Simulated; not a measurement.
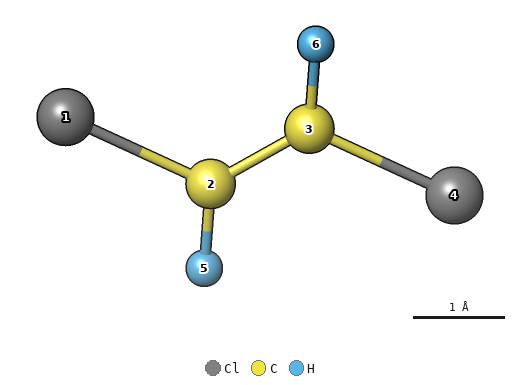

The structure as given in the input (ball-and-stick view, seen at a tilt; atoms are numbered from 1 in the order of the input). Bond lengths as drawn: C–C 1.30 Å, C–Cl 1.81 Å and C–H 1.06 Å.

**Run report: C₂H₂Cl₂, frequency calculation**

System: C₂H₂Cl₂ (trans-1,2-dichloroethylene).
Method: HF/3-21G, RHF.

The geometry was optimised with HF/3-21G. Figures and captions count atoms from 1; the log counts them from 0 in places.

### Input file
```yaml
crystal:
  periodic: [false, false, false]
  atoms:
    - {symbol: Cl, position_ang: [1.780964, -0.272891, 1.281366]}
    - {symbol: C, position_ang: [0.597281, -0.235148, -0.093702]}
    - {symbol: C, position_ang: [-0.597284, 0.235134, 0.093708]}
    - {symbol: Cl, position_ang: [-1.780975, 0.272856, -1.281354]}
    - {symbol: H, position_ang: [0.985930, -0.621847, -1.006606]}
    - {symbol: H, position_ang: [-0.985917, 0.621877, 1.006599]}
basis:
  gaussian:
    orbitals: 3-21G.json
total_charge: 0
magnetization:
  spin_polarized: false
hamiltonian:
  xc: hf
phonons:
  temperatures: {t_min: 298.15, t_max: 298.15, t_step: 1}
```

Run on 1 thread of Arm Neoverse V1, 24 GiB of memory available, shared host.

Command:
```bash
dft run input.yaml --threads 1 --pin off --max-ram 3480MiB --events-out events.jsonl --progress --plain --runs-dir runs
```

### What the program printed
```
Functional definition: HF
  name "HF"
  exchange = exact_x
  correlation = 0
645 factors; integrals over basis functions are off by at most 5.3e-4 eV
mean field evaluation 1: about -26965.9165 eV, gradient 1.6e1 eV
mean field evaluation 2: about -26966.1098 eV, gradient 1.6e1 eV
mean field evaluation 4: about -26967.0500 eV, gradient 2.0e0 eV
mean field evaluation 8: about -26967.0671 eV, gradient 3.7e-5 eV
mean field -26967.06705471 eV, -991.0214353260 hartree, gradient 1.4e-5 eV, S^2 0.000000; 0 other end points of the search recorded, 0 dependent functions left out
the calculation of the forces begins
reference -26967.06705471 eV, -991.0214353260 hartree; 24, 24 occupied and 24, 24 virtual orbitals, 645 factors
these checks for a lower state are left out or cut short: stability, starts, cluster_reference, orbital_swaps, neighbouring_geometries, increment
645 factors; integrals over basis functions are off by at most 5.3e-4 eV
mean field evaluation 16: about -26967.0670 eV, gradient 5.3e-3 eV
mean field -26967.06702020 eV, -991.0214340579 hartree, gradient 1.0e-6 eV, S^2 0.000000; 0 other end points of the search recorded, 0 dependent functions left out
[... from here on the field's lines of each further geometry are left out, up to the last ...]
the calculation of the forces begins
reference -26967.06695842 eV, -991.0214317875 hartree; 24, 24 occupied and 24, 24 virtual orbitals, 645 factors
these checks for a lower state are left out or cut short: stability, starts, cluster_reference, orbital_swaps, neighbouring_geometries, increment
645 factors; integrals over basis functions are off by at most 5.3e-4 eV
mean field -26967.06695651 eV, -991.0214317172 hartree, gradient 1.0e-6 eV, S^2 0.000000; 0 other end points of the search recorded, 0 dependent functions left out
the calculation of the forces begins
reference -26967.06695651 eV, -991.0214317172 hartree; 24, 24 occupied and 24, 24 virtual orbitals, 645 factors
Total energy: -26967.06705471 eV, -991.0214353260 hartree
Atom 0 at     1.780964    -0.272891     1.281366 Å, force    -0.000074     0.000000    -0.000024 eV/Å
Atom 1 at     0.597281    -0.235148    -0.093702 Å, force    -0.000959     0.000740     0.000181 eV/Å
Atom 2 at    -0.597284     0.235134     0.093708 Å, force     0.001018    -0.000618    -0.000256 eV/Å
Atom 3 at    -1.780975     0.272856    -1.281354 Å, force     0.000094     0.000043     0.000015 eV/Å
Atom 4 at     0.985930    -0.621847    -1.006606 Å, force     0.000063    -0.000256    -0.000157 eV/Å
Atom 5 at    -0.985917     0.621877     1.006599 Å, force    -0.000142     0.000091     0.000242 eV/Å
Dipole moment:     0.000005     0.000013    -0.000004 e Å
Vibrations: 224.85 243.36 347.98 765.74 824.19 974.85 1079.42 1318.63 1407.53 1841.94 3463.82 3470.69 cm⁻¹, zero-point energy 0.989581 eV
```

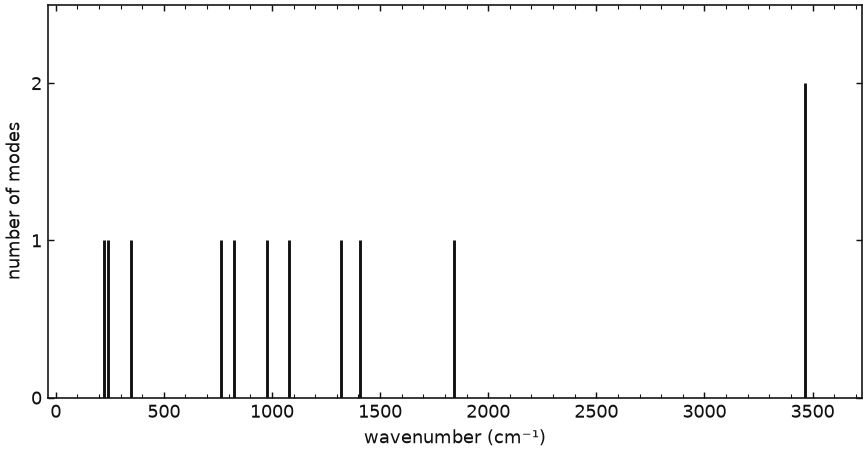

Harmonic vibrational wavenumbers from the force constants; neighbouring modes closer than 15 cm⁻¹ are counted in one stick. 12 modes from 225 to 3471 cm⁻¹, none imaginary.

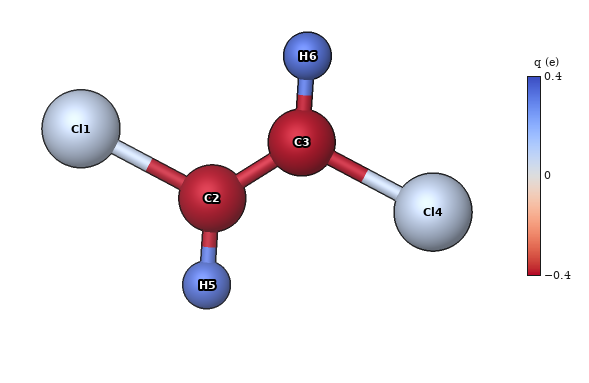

Mulliken charges, as the colour of each atom (ball-and-stick view, seen on its broad side; atoms are numbered from 1 in the order of the input). By element: Cl +0.06, C −0.39 and H +0.32 e.

### Key numbers

| quantity | value |
| --- | --- |
| outcome | converged |
| total energy | −991.021435 hartree |
| basis functions | 48 |
| largest force | 0.001 eV/Å |
| zero-point energy | 0.036366 hartree |
| dipole moment | 0.00 D |
| wavenumbers, lowest and highest | 225 and 3471 cm⁻¹ |
| wall time | 16 s |
| peak memory | 0.094 GiB |
